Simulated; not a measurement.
**C3H3NS: ladder of methods at one geometry**

The task is a ladder of methods at one geometry, for C3H3NS.

All numbers are computed with the Python package of the program. The levels of theory stand in the script.

### Step 1. Starting point

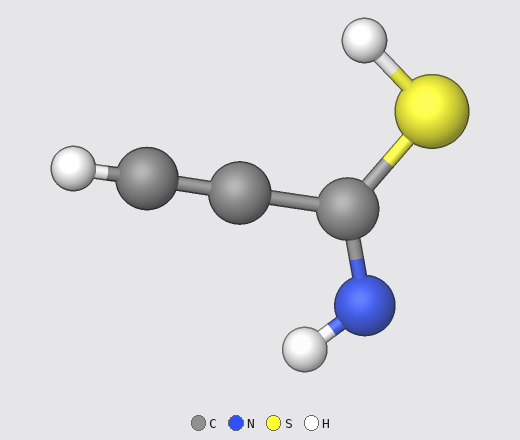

The starting structure, viewed from a chosen angle; carbon grey, nitrogen blue, sulfur yellow, hydrogen white.

No structure file is read: the coordinates are typed or built in the script.

### Step 2. The code

Contents of methods_c3h3ns.py:

```python
"""C3H3NS at several levels of theory."""

from pathlib import Path

import dft
import numpy as np

geometry_ang = [
    ("C", (1.2389, -0.4062, 1.3169)),
    ("C", (0.4305, -0.0936, 0.4104)),
    ("C", (-0.5006, 0.2355, -0.6718)),
    ("N", (0.0674, 1.0557, -1.545)),
    ("S", (-2.0523, -0.4427, -0.7402)),
    ("H", (1.8622, -0.5844, 2.0959)),
    ("H", (0.9799, 1.3254, -1.3129)),
    ("H", (-1.9339, -1.1469, 0.3909)),
]
molecule = dft.Crystal.molecule()
for symbol, xyz in geometry_ang:
    molecule = molecule.atom(symbol, xyz)

base = molecule.calculation().basis(gaussian="def2-SVP")

print("functional    E (Ha)        dipole (D)   HOMO (eV)  LUMO (eV)")
for name in ["blyp", "pbe", "r2scan0", "revpbe", "cam_b3lyp"]:
    r = base.functional(name).forces().orbitals().run(threads=1, pin="off", runs_dir="runs").report
    lines = Path(r["orbitals_path"]).read_text().splitlines()
    field_of = lambda key: [line.split("=")[1].strip() for line in lines if line.startswith(key)]
    orbitals = [(27.211386 * float(e), s, float(n)) for e, s, n in zip(field_of("Ene="), field_of("Spin="), field_of("Occup="))]
    homo = max(e for e, _, n in orbitals if n > 0.5)
    lumo = min(e for e, _, n in orbitals if n < 0.5)
    dipole = 4.803205 * np.linalg.norm(r["charge_distribution"]["dipole_moment_e_ang"])
    print(f"{name:10s} {r['free_energy_ev'] / 27.211386246:14.6f} {dipole:9.3f} {homo:11.3f} {lumo:10.3f}")
```

### Step 3. Launch

Started as:

```
$ python methods_c3h3ns.py
```

Log:

```text
functional    E (Ha)        dipole (D)   HOMO (eV)  LUMO (eV)
blyp          -568.639494     2.555      -5.631     -2.089
pbe           -568.319267     2.637      -5.832     -2.319
r2scan0       -568.534878     3.006      -7.547     -1.451
revpbe        -568.587442     2.626      -5.802     -2.259
cam_b3lyp     -568.608160     2.902      -8.541     -0.240
```

It took 30 s on 1 thread of Arm Neoverse N1, shared host; peak memory 0.26 GiB.

### Step 4. Run by run

From the records of these 5 runs:

| run | functional | energy (eV) | SCF cycles | CPU time (s) |
| --- | --- | --- | --- | --- |
| 1 | blyp | -15473.4689 | 21 | 4.3 |
| 2 | pbe | -15464.7551 | 21 | 4.2 |
| 3 | r2scan0 | -15470.6222 | 19 | 10 |
| 4 | revpbe | -15472.0525 | 21 | 4.1 |
| 5 | cam_b3lyp | -15472.6163 | 19 | 6.5 |

Totals hang on method, basis and potentials, so only like runs compare.

The fields below are those of run 1.

### Step 5. Orbitals and fields

The fields below are evaluated on a grid from the run's orbitals.

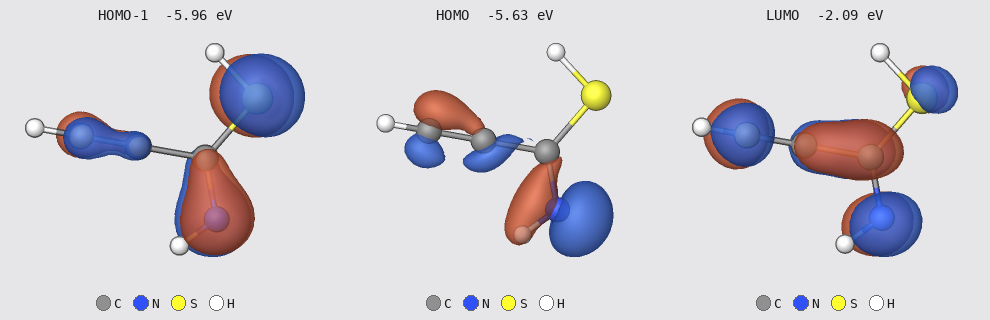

Frontier orbitals at BLYP/def2-SVP; each surface holds 70 % of the orbital's density, blue and red mark the sign.

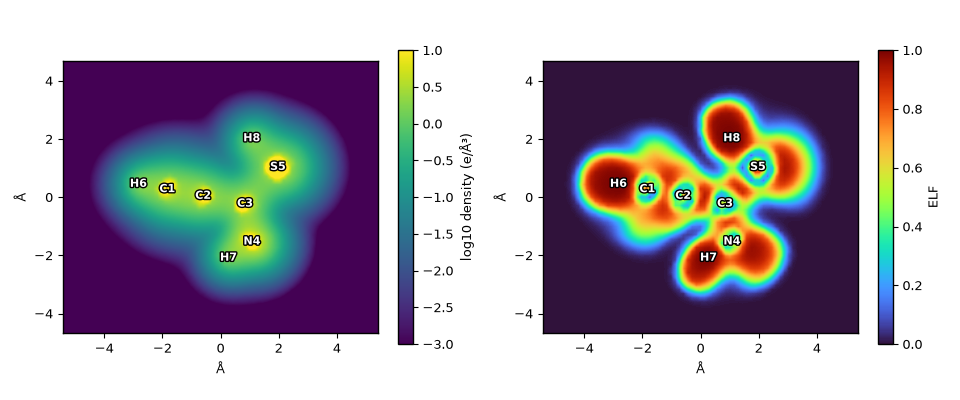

Density (left) and ELF (right) in a plane through or near 8 of the atoms.

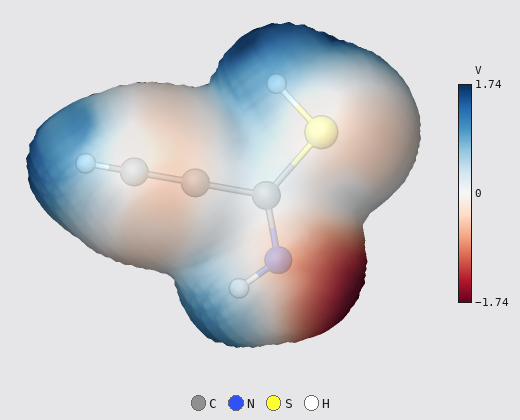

The potential that a unit positive charge feels on the 0.002 e/bohr³ surface, from -1.74 V near N4 to 1.59 V near H8.

### Step 6. Summary of results

```
                                       quantity    value
                                  runs compared        5
HOMO-LUMO gap of the mean field (BLYP/def2-SVP)  3.54 eV
```

What this shows: All 5 runs converged (19 to 21 cycles). Reading the output:
- The geometry is a force-field or estimated start, not a minimum of this method, and the basis set is short of its limit. A lower total doesn't mark the better method: functionals have no common bound, and MP2 and coupled cluster aren't variational.
- Levels such as HOMO and LUMO are orbital energies: with these approximate functionals they aren't the ionisation energy and electron affinity, and their gap isn't the fundamental gap.
